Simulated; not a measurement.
**Single-point calculation of Te**

System: Te (I4₁/amd, 2 atoms in the cell).
Method: DFT, PBE, all-electron PAW with datasets made for the crystal, scalar-relativistic, no spin polarisation.

It belongs to a series of runs on one base structure; here: volume scaled by 0.75, crystal datasets. Figures and captions count atoms from 1; the log counts them from 0 in places.

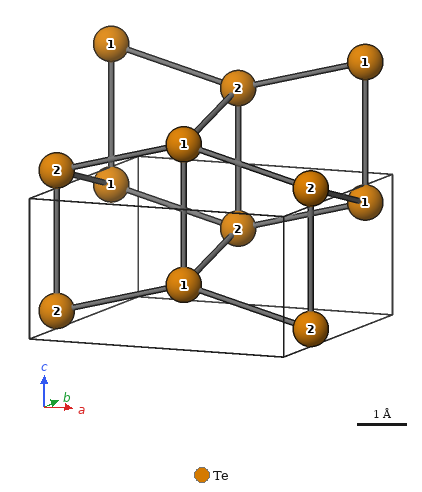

**Figure 1.** The structure as given in the input (ball-and-stick view of the cell 2 times as large as that of the calculation, set on its symmetry axes, repeated 1 × 1 × 2, seen slightly off an axis; atoms are numbered from 1 in the order of the input).

## Input file
```yaml
crystal:
  lattice:
    - [-2.8606455155, 2.8606455155, 1.474647221]
    - [2.8606455155, -2.8606455155, 1.474647221]
    - [2.8606455155, 2.8606455155, -1.474647221]
  atoms:
    - { symbol: Te, position: [-0.375, -0.125, -0.25] }
    - { symbol: Te, position: [0.375, 0.125, 0.25] }
kpoints:
  mp_grid: { grid: [15, 15, 15] }
scf:
  occupations: { method: fermi_dirac, width: 0.08 }
hamiltonian:
  xc: pbe
  pseudopotentials: { kind: all_electron, datasets: crystal }
output:
  forces: true
  stress: true
  eigenvalues: true
```

Launched with:
```bash
dft run input.yaml --threads 1 --pin off --max-ram 2048MiB --backend cpu --events-out ev --progress --plain --runs-dir out
```

## Output
```
hamiltonian.pseudopotentials.datasets: crystal makes datasets for this crystal and solves the spheres of its atoms anew in each pass: cutoff 180.0 eV, the density's 720.0 eV; recipe ee0e28c3fe6f.33, for an error of 0.50 meV an atom under PBE, 1.0 meV for the cell; an energy difference from a run of another recipe may be off by several times the error for the cell, under r2SCAN by more, where some 0.1 meV an atom stays at smaller errors; Te in spheres of 1.376 Å, 6 of its electrons in bands, 10 on its site; only band paths and densities of states list, in semicore columns, the levels of the semicore shells that are solved separately: 4d of Te
Engine: dft, aarch64-unknown-linux-gnu
Pseudopotentials: kind: all_electron
Pseudopotential: Te, paw, valence charge 16, recommended cutoff 180 eV (normal), crystal/all_electron/pbe/scalar/gaussian/Te, Koelling and Harmon's equation, gaussian nucleus
Functional definition: PBE
  parameter kappa = 0.804
  parameter beta = 0.06672455060314922
  exchange = pbe_x(kappa = kappa, mu = beta*pi^2/3)
  correlation = pbe_c(beta = beta)
Crystal: 2 atoms, lattice volume = 48.270 Å³
Basis set: ecut = 180 eV, 263 PW (Γ), exchange–correlation on 40×40×40 points (8 copies of the dense FFT grid, shifted against one another)
Bands: 10, of which v1, the nominal top of the filled ones, is band 6 counted from 1 (5 counted from 0)
Symmetry: 16 space group operations
Space group: I41/amd (ITA 141), of the structure as read, at distance tolerance 3.6e-5 Å
k-points: 288 of 3375
Non-local potential: Te, projectors of the file, l = 0: 1, l = 1: 1
PAW form: soft (Blöchl's): semilocal exchange-correlation on the pseudo side does not see the compensation charge
PAW one-centre angular grid: Te, 110 points (default); XC on its mesh's 1857 points in the sphere
Initial density: superposition of atomic densities (neutral atoms: chi_scale 0, normalization atom)
Initial wavefunctions: pseudopotential atomic-orbital guess
Functional: x = pbe(κ = 0.804, μ = 0.2195149727645171), c = pbe(β = 0.06672455060314922)
iter 1 solved again at ethr=6.23e-4 eV; its pass at ethr=1.00e-1 eV (dr2=7.47e-2 eV) is discarded
SCF iter   1: F=—  HF=-369767.328283 eV  |F-HF|=—  |Δ(HF+E_count)|=         —  Δρ=1.09e-2  dr2=4.47e-2  ethr=6.23e-4  ⟨swp⟩=6.4  Hψ=22484  notcnv=0
preconditioner: auto → none  [metal: Δε(μ)=0.009 eV  Ē_g=10.448 eV  σ=0.080 eV  W_gap=0.03  n_scr=4 (ndim 8)  ℏωp=18.5 eV  f_vac=0.000  D(μ)=1.48/eV (n_scr^D=8)  sad-step TF]
SCF iter   2: F=—  HF=-369767.322104 eV  |F-HF|=—  |Δ(HF+E_count)|=   6.18e-3  Δρ=6.86e-3  dr2=1.85e-2  ethr=3.73e-4  ⟨swp⟩=2.6  Hψ=5585  notcnv=0  defer=85
iter 3 solved again at ethr=2.54e-6 eV; its pass at ethr=1.54e-4 eV (dr2=3.05e-4 eV) is discarded
SCF iter   3: F=—  HF=-369767.316873 eV  |F-HF|=—  |Δ(HF+E_count)|=   5.23e-3  Δρ=8.62e-4  dr2=2.89e-4  ethr=2.54e-6  ⟨swp⟩=2.3  Hψ=13856  notcnv=0  defer=18
SCF iter   4: F=—  HF=-369767.316809 eV  |F-HF|=—  |Δ(HF+E_count)|=   6.41e-5  Δρ=2.64e-4  dr2=2.65e-5  ethr=2.41e-6  ⟨swp⟩=2.0  Hψ=4836  notcnv=0  defer=6
SCF iter   5: F=—  HF=-369767.316793 eV  |F-HF|=—  |Δ(HF+E_count)|=   1.62e-5  Δρ=1.81e-5  dr2=1.45e-7  ethr=2.21e-7  ⟨swp⟩=3.0  Hψ=6130  notcnv=0  defer=3
SCF iter   6: F=-369767.316793 eV  HF=-369767.316793 eV  |F-HF|=3.34e-8  |Δ(HF+E_count)|=   2.19e-7  Δρ=7.89e-6  dr2=3.36e-8  ethr=1.21e-9  ⟨swp⟩=3.0  Hψ=6663  notcnv=0  defer=1
SCF 1 converged in 6 iterations: F = -369767.316789 eV  dr2 = 3.36e-8
  Residual-converged pass: ⟨swp⟩=3.1  Hψ=5505  notcnv=0  max |occ|·‖R‖ = 5.3e-6 eV (tolerance 5.3e-6 eV)  dr2=3.35e-8  dr2_onsite=2.41e-8  max |Δocc| = 6.9e-9
  greatest PAW one-centre occupation: 0.832 electrons in one spin orbital (limit 2), on the Te atom at site 1 (counted from 0), in its partial waves of l = 0
```

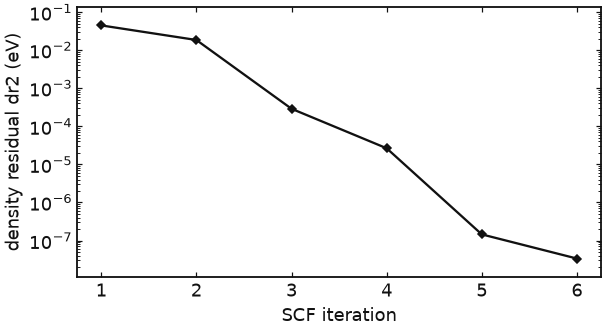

**Figure 2.** Convergence of the self-consistent field: density residual dr2 against the SCF iteration. The residual falls at every step.

```
SCF converged after 6 iterations
Free energy (F): -369767.316789 eV
Harris-Foulkes:  -369767.316789 eV  (|F-HF|=3.34e-8)
Internal energy: -369767.285686 eV  (E = F + TS)
E sigma→0 (E₀):  -369767.301237 eV
Entropy (-TS):   -0.031103 eV (-15.552 meV/atom)
Past the cutoff: the bands carry plane waves up to 1.75 times it, of which those up to 1.5 times it add -0.000065 eV an atom, each by itself; the spheres take 0.000067 eV an atom off the energy for waves past 1.75 times it
By the cutoff:   a pressure is off by up to 0.005 GPa (1.2 times the spheres' own share and the shells' term, over an atom's volume, and 0.004 GPa: a bound that held against runs at twice the plane waves)
Past the cutoffs: a stress includes 0.0003 GPa for waves and charges beyond them, in addition to the slope of what the spheres take
In the spheres:  the bands' charges fall short by 2.9e-7 e at most (sound up to 1e-3), those of shells solved beside the bands by 3.6e-7 e (sound up to 5e-4)
Fermi energy:    17.680698 eV
--- Per-component energies (eV) ---
  E_band       = 130.649161
  E_kinetic    = 166.012529
  E_local      = -2145.926584  (includes V_loc(G=0)·N_el)
  E_nonlocal   = 5.773068
  E_hartree    = 1070.069778
  E_xc         = -196.097203
  E_vxc        = -216.904487  (∫ρ·V_xc dr)
  E_paw        = -374457.360442  (= ΣΔE_a)
  E_vpaw       = -9252.370831  (= ΣTr[D̂ρ^β])
  E_ewald      = -3643.673970
  E_smearing   = -0.031103  (= −TS)
  E_closure    = 9433.917137  (closes the sum)
  Σ components = -369767.316789   (vs F -369767.316789, Δ=0.00e0)
  The terms above E_closure are by the made datasets' own strengths, without shells solved beside the bands.
--- Forces (eV/Å), atoms counted from 1 ---
  atom   1  Te     0.00000000     0.00000000     0.00000000
  atom   2  Te    -0.00000000     0.00000000     0.00000000
  max |Σ_I F_I| component: 0.00e0 eV/Å
--- Stress (GPa, compression-positive) ---
       25.187419       0.000000       0.000000
        0.000000      25.187419       0.000000
       -0.000000       0.000000      25.404226
  P = ⅓ Tr σ = 25.2597 GPa (252.597 kbar)
  It holds what live shells' own plane waves past their cutoff add
--- Band table (eV; the first three rows and the last of 288) ---
  k-point 0: bands = ["1.4984", "7.4349", "11.6858", "11.6858", "18.3088", "19.3638", "19.3638", "20.9427", "21.1056"]
  k-point 1: bands = ["1.5364", "7.2811", "11.7303", "11.7962", "18.4677", "19.0495", "19.1609", "21.0174", "21.0809"]
  k-point 2: bands = ["1.6503", "6.8733", "11.8635", "12.0834", "18.3547", "18.6401", "18.9342", "21.0134", "21.0775"]
  k-point 287: bands = ["4.2955", "4.3790", "9.3446", "9.4329", "19.9450", "19.9550", "21.5049", "21.6680", "27.3255"]
```

## Key numbers

| quantity | value |
| --- | --- |
| outcome | converged |
| space group (tolerance 0.01 Å) | I4₁/amd (141) |
| electrons in bands (core shells apart) | 12 |
| free energy | −369767.3168 eV |
| Fermi energy | 17.681 eV |
| pressure | 25.26 GPa |
| largest force (length of the vector) | under 0.001 eV/Å |
| hardware | 1 thread of Arm Neoverse V1, 112 GiB of memory available, shared host |
| wall time | 17 s |
| peak memory | 0.49 GiB |

## Remarks

The cell is under a pressure of 25 GPa at this level, so it is not at its equilibrium volume.
